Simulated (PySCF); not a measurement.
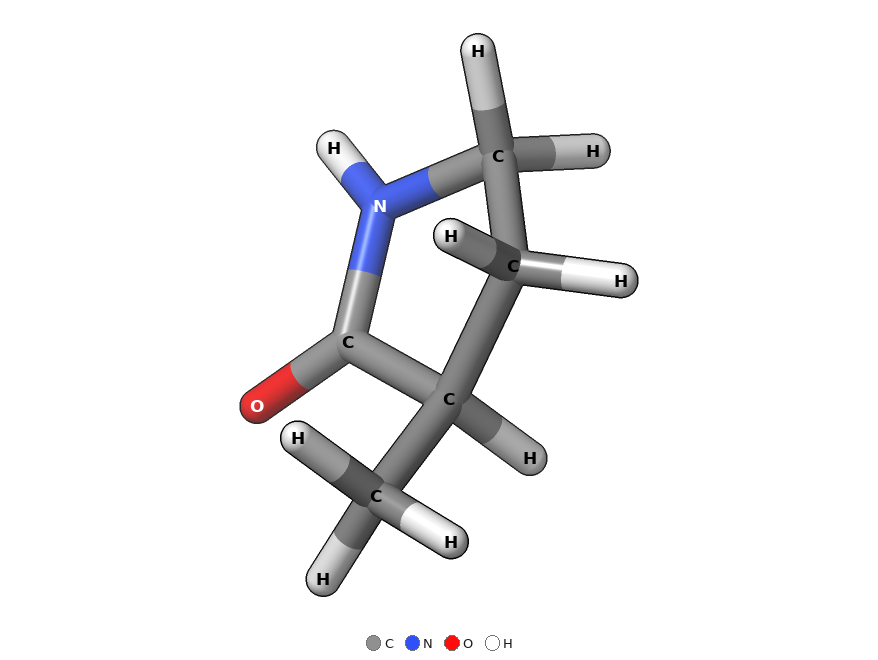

The geometry was computed by an optimisation with GFN2-xTB. No frequency run is at hand to confirm it as a minimum. Level of theory: B3LYP/pcJ-1, gas phase (PySCF 2.14.0).

Predict the main results.

The species is C₅H₉NO (`C[C@@H]1CCNC1=O`).
- dipole moment: 4.02 D
- HOMO energy (Kohn–Sham orbital): −6.77 eV
- LUMO energy (Kohn–Sham orbital): 0.63 eV
- HOMO–LUMO gap: 7.40 eV

Run time: the B3LYP/pcJ-1 indirect spin-spin coupling run behind this (16 atoms in its input) needed 84 s of wall time on one thread (processor not recorded).
